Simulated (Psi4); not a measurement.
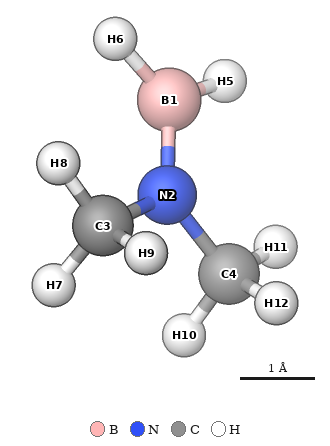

The input geometry (ball-and-stick view, seen at a tilt; atoms are numbered from 1 in the order of the input). Bond lengths as drawn: B–H 1.20 Å, B–N 1.38 Å, C–H 1.09 to 1.10 Å and C–N 1.45 Å.

Single-point calculation, with input and output: C₂H₈BN

System: C₂H₈BN, SMILES BN(C)C.
Method: PBE0/aug-cc-pVDZ, RKS (Psi4 1.11).

The geometry comes from this level: PBE0-D4/def2-TZVP.

## The program's output
```
=> Loading Basis Set <=

    Name: AUG-CC-PVDZ
    Role: ORBITAL
    Keyword: BASIS

         ---------------------------------------------------------
                                   SCF
                              RKS Reference
                        1 Threads,   1525 MiB Core
         ---------------------------------------------------------

  ==> Geometry <==

    Molecular point group: c1
    Full point group: C1

    Geometry (in Bohr), charge = 0, multiplicity = 1:

       Center              X                  Y                   Z               Mass
    ------------   -----------------  -----------------  -----------------  -----------------
         B           -0.215315661660     2.807609926067     0.030081626930    11.009305360000
         N           -0.015193661660     0.198654036067     0.002113686930    14.003074004430
         C           -1.091392691660    -1.413849263933     1.925854876930    12.000000000000
         C            1.290985038340    -1.189538773933    -1.953752853070    12.000000000000
         H            0.735972468340     3.997192526067    -1.643837773070     1.007825032230
         H           -1.334033521660     3.802361756067     1.727622606930     1.007825032230
         H           -2.457664681660    -2.734956793933     1.101745316930     1.007825032230
         H           -2.046649251660    -0.269242143933     3.342960496930     1.007825032230
         H            0.380703958340    -2.536724523933     2.855411156930     1.007825032230
         H            0.005404348340    -2.502331513933    -2.910710163070     1.007825032230
         H            2.059914598340     0.117395816067    -3.343457443070     1.007825032230
         H            2.843017098340    -2.305611023933    -1.155532543070     1.007825032230

  Running in c1 symmetry.

  Rotational constants: A =      0.30616  B =      0.30509  C =      0.16208 [cm^-1]
  Rotational constants: A =   9178.43058  B =   9146.37790  C =   4858.91428 [MHz]
  Nuclear repulsion =  121.933461020798703

  Charge       = 0
  Multiplicity = 1
  Electrons    = 32
  Nalpha       = 16
  Nbeta        = 16

  ==> Algorithm <==

  SCF Algorithm Type is DF.
  DIIS enabled.
  MOM disabled.
  Fractional occupation disabled.
  Guess Type is SAD.
  Energy threshold   = 1.00e-06
  Density threshold  = 1.00e-06
  Integral threshold = 1.00e-12

  ==> Primary Basis <==

  Basis Set: AUG-CC-PVDZ
    Blend: AUG-CC-PVDZ
    Number of shells: 76
    Number of basis functions: 164
    Number of Cartesian functions: 172
    Spherical Harmonics?: true
    Max angular momentum: 2

  ==> DFT Potential <==

   => LibXC <=

    Version 7.1.2

   => Composite Functional: PBE0 <=

    PBE0 Hyb-GGA Exchange-Correlation Functional

    Deriv               =              1
    GGA                 =           TRUE
    Meta                =          FALSE

    Exchange Hybrid     =           TRUE
    MP2 Hybrid          =          FALSE

   => Exchange Functionals <=

    0.7500   Perdew, Burke & Ernzerhof

   => Exact (HF) Exchange <=

    0.2500               HF

   => Correlation Functionals <=

    1.0000   Perdew, Burke & Ernzerhof

   => LibXC Density Thresholds  <==

    XC_HYB_GGA_XC_PBEH:  1.00E-15

   => Molecular Quadrature <=

    Radial Scheme          =       TREUTLER
    Pruning Scheme         =           NONE
    Nuclear Scheme         =       TREUTLER

    Blocking Scheme        =         OCTREE
    BS radius alpha        =              1
    Pruning alpha          =              1
    Radial Points          =             15
    Spherical Points       =             26
    Total Points           =           4549
    Total Blocks           =             62
    Max Points             =            183
    Max Functions          =            164
    Weights Tolerance      =       1.00E-15

   => Loading Basis Set <=

    Name: (AUG-CC-PVDZ AUX)
    Role: JKFIT
    Keyword: DF_BASIS_SCF

  ==> Integral Setup <==

  DFHelper Memory: AOs need 0.127 GiB; user supplied 1.096 GiB.
  SCF_SUBTYPE=INCORE selected. In-core MEM_DF algorithm will be used.
  Using in-core AOs.

  ==> MemDFJK: Density-Fitted J/K Matrices <==

    J tasked:                   Yes
    K tasked:                   Yes
    wK tasked:                   No
    Memory [MiB]:              1122
    Algorithm:                 Core
    Schwarz Cutoff:           1E-12
    Mask sparsity (%):       0.0000
    Fitting Condition:        1E-10

   => Auxiliary Basis Set <=

  Basis Set: (AUG-CC-PVDZ AUX)
    Blend: AUG-CC-PVDZ-JKFIT
    Number of shells: 208
    Number of basis functions: 600
    Number of Cartesian functions: 684
    Spherical Harmonics?: true
    Max angular momentum: 3

  Cached 100.0% of DFT collocation blocks in 0.022 [GiB].

  Minimum eigenvalue in the overlap matrix is 6.8008211965E-05.
  Reciprocal condition number of the overlap matrix is 4.7769236217E-06.
    Using symmetric orthogonalization.

  ==> Pre-Iterations <==

  SCF Guess: Superposition of Atomic Densities via on-the-fly atomic UHF (no occupation information).

   -------------------------
    Irrep   Nso     Nmo
   -------------------------
     A        164     164
   -------------------------
    Total     164     164
   -------------------------

  ==> Iterations <==

                           Total Energy        Delta E     RMS |[F,P]|

   @DF-RKS iter SAD:  -159.76343597840295   -1.59763e+02   0.00000e+00
   @DF-RKS iter   1:  -160.07154311010459   -3.08107e-01   5.22804e-03 ADIIS/DIIS
   @DF-RKS iter   2:  -159.67686596298881    3.94677e-01   7.37974e-03 ADIIS/DIIS
   @DF-RKS iter   3:  -160.44796687018948   -7.71101e-01   1.42505e-03 ADIIS/DIIS
   @DF-RKS iter   4:  -160.47149073122509   -2.35239e-02   3.39228e-04 ADIIS/DIIS
   @DF-RKS iter   5:  -160.47284193441578   -1.35120e-03   7.73588e-05 DIIS
   @DF-RKS iter   6:  -160.47292155284734   -7.96184e-05   1.93043e-05 DIIS
   @DF-RKS iter   7:  -160.47292759171935   -6.03887e-06   1.86646e-06 DIIS
   @DF-RKS iter   8:  -160.47292765072282   -5.90035e-08   2.03368e-07 DIIS
  Energy and wave function converged.

  ==> Post-Iterations <==

   Electrons on quadrature grid:
      Ntotal   =   32.0400823090 ; deviation = 4.008e-02

    Orbital Energies [Eh]
    ---------------------

    Doubly Occupied:

       1A    -14.421285     2A    -10.263019     3A    -10.262998
       4A     -6.761117     5A     -0.951837     6A     -0.742784
       7A     -0.671608     8A     -0.540674     9A     -0.485473
      10A     -0.479812    11A     -0.432732    12A     -0.409900
      13A     -0.389868    14A     -0.382846    15A     -0.323076
      16A     -0.271986

    Virtual:

      17A     -0.003722    18A     -0.002415    19A      0.019208
      20A      0.028575    21A      0.036670    22A      0.042135
      23A      0.046043    24A      0.050587    25A      0.055332
      26A      0.069465    27A      0.078599    28A      0.078941
      29A      0.105165    30A      0.105721    31A      0.111077
      32A      0.112098    33A      0.122634    34A      0.124515
      35A      0.128561    36A      0.130957    37A      0.142093
      38A      0.161782    39A      0.164821    40A      0.176591
      41A      0.182582    42A      0.183671    43A      0.195751
      44A      0.224337    45A      0.224370    46A      0.232651
      47A      0.253428    48A      0.257361    49A      0.274413
      50A      0.288078    51A      0.293836    52A      0.300074
      53A      0.334450    54A      0.334845    55A      0.344404
      56A      0.346862    57A      0.347226    58A      0.368765
      59A      0.372194    60A      0.384174    61A      0.407631
      62A      0.407943    63A      0.417143    64A      0.417435
      65A      0.442699    66A      0.452738    67A      0.470261
      68A      0.477039    69A      0.481413    70A      0.487780
      71A      0.496477    72A      0.498199    73A      0.518849
      74A      0.521517    75A      0.522309    76A      0.540059
      77A      0.543272    78A      0.548664    79A      0.557943
      80A      0.563605    81A      0.592331    82A      0.595770
      83A      0.601366    84A      0.643560    85A      0.647703
      86A      0.662903    87A      0.675465    88A      0.695905
      89A      0.702786    90A      0.714217    91A      0.726795
      92A      0.737524    93A      0.749675    94A      0.774764
      95A      0.779688    96A      0.792037    97A      0.855864
      98A      0.867957    99A      0.928200   100A      0.930619
     101A      0.972412   102A      0.987161   103A      1.006941
     104A      1.008347   105A      1.062564   106A      1.097547
     107A      1.100764   108A      1.155359   109A      1.158002
     110A      1.168903   111A      1.242856   112A      1.262735
     113A      1.340497   114A      1.347371   115A      1.382022
     116A      1.397297   117A      1.426375   118A      1.443995
     119A      1.514144   120A      1.524180   121A      1.551391
     122A      1.559829   123A      1.667583   124A      1.667751
     125A      1.690044   126A      1.750196   127A      1.774368
     128A      1.789814   129A      1.810564   130A      1.837753
     131A      1.859526   132A      1.883442   133A      1.889566
     134A      1.925332   135A      1.971616   136A      1.985653
     137A      2.001530   138A      2.055974   139A      2.094279
     140A      2.148885   141A      2.154688   142A      2.158478
     143A      2.234783   144A      2.239180   145A      2.252956
     146A      2.308020   147A      2.366321   148A      2.373205
     149A      2.391425   150A      2.480282   151A      2.487648
     152A      2.585851   153A      2.587331   154A      2.593440
     155A      2.596525   156A      2.640940   157A      2.656628
     158A      2.794478   159A      2.810376   160A      2.869749
     161A      2.916836   162A      2.925670   163A      2.983181
     164A      3.384222

    Final Occupation by Irrep:
              A
    DOCC [    16 ]
    NA   [    16 ]
    NB   [    16 ]

  @DF-RKS Final Energy:  -160.47292765072282

   => Energetics <=

    Nuclear Repulsion Energy =            121.9334610207987026
    One-Electron Energy =                -455.8561960140761471
    Two-Electron Energy =                 192.1685112802576327
    DFT Exchange-Correlation Energy =     -18.7187039377030011
    Empirical Dispersion Energy =           0.0000000000000000
    VV10 Nonlocal Energy =                  0.0000000000000000
    Total Energy =                       -160.4729276507228235

Computation Completed

Properties will be evaluated at   0.000000,   0.000000,   0.000000 [a0]

Properties computed using the SCF density matrix

 Multipole Moments:

 ------------------------------------------------------------------------------------
     Multipole            Electronic (a.u.)      Nuclear  (a.u.)        Total (a.u.)
 ------------------------------------------------------------------------------------

 L = 1.  Multiply by 2.5417464519 to convert [e a0] to [Debye]
 Dipole X            :         -0.1434589            0.2012852            0.0578263
 Dipole Y            :          1.8695695           -2.6236162           -0.7540468
 Dipole Z            :          0.0198851           -0.0279823           -0.0080971
 Magnitude           :                                                    0.7563042

 ------------------------------------------------------------------------------------

	total time  =          2 seconds =       0.03 minutes
```

## Standard output
```
E = -160.472927651
```

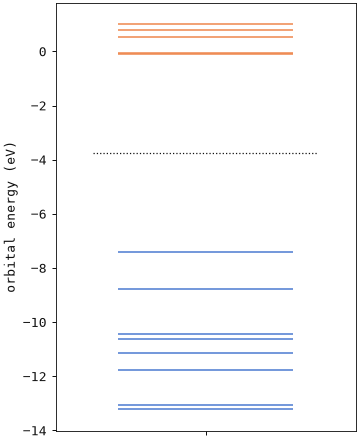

Orbital energies near the frontier; the dotted line parts filled from empty levels, and levels within 0.02 eV of each other stand side by side. Highest filled −7.40 eV, lowest empty −0.10 eV, 7.30 eV apart.

This output came from the following input.

## The input (c2h8bn.py)
```python
import psi4

psi4.set_memory('1600 MB')
psi4.set_num_threads(1)
psi4.core.set_output_file('c2h8bn.out', False)

geom = psi4.geometry("""
0 1
B     -0.21618467     2.96800385     0.03722760
N     -0.01606267     0.35904796     0.00925966
C     -1.09226170    -1.25345534     1.93300085
C      1.29011603    -1.02914485    -1.94660688
H      0.73510346     4.15758645    -1.63669180
H     -1.33490253     3.96275568     1.73476858
H     -2.45853369    -2.57456287     1.10889129
H     -2.04751826    -0.10884822     3.35010647
H      0.37983495    -2.37633060     2.86255713
H      0.00453534    -2.34193759    -2.90356419
H      2.05904559     0.27778974    -3.33631147
H      2.84214809    -2.14521710    -1.14838657
units bohr
symmetry c1
""")

psi4.set_options({
    'reference': 'rks',
    'puream': True,
    'scf_type': 'df',
    'dft_radial_points': 15,
    'dft_spherical_points': 26,
})

E, wfn = psi4.energy('pbe0/aug-cc-pVDZ', return_wfn=True)
print('E =', round(E, 9))
```

Run as:
```bash
python c2h8bn.py
```

## Key numbers

```tsv
quantity	value
outcome	converged
total energy	−160.472928 hartree
basis functions	164
HOMO	−7.40 eV
LUMO	−0.10 eV
dipole moment	1.92 D
hardware	1 thread of Intel Xeon (Granite Rapids), 16 GiB of memory available, shared host
wall time	2.2 s
peak memory	0.35 GiB
```

These settings are looser than, or depart from, a standard set-up, so the numbers are not reference values for this system.
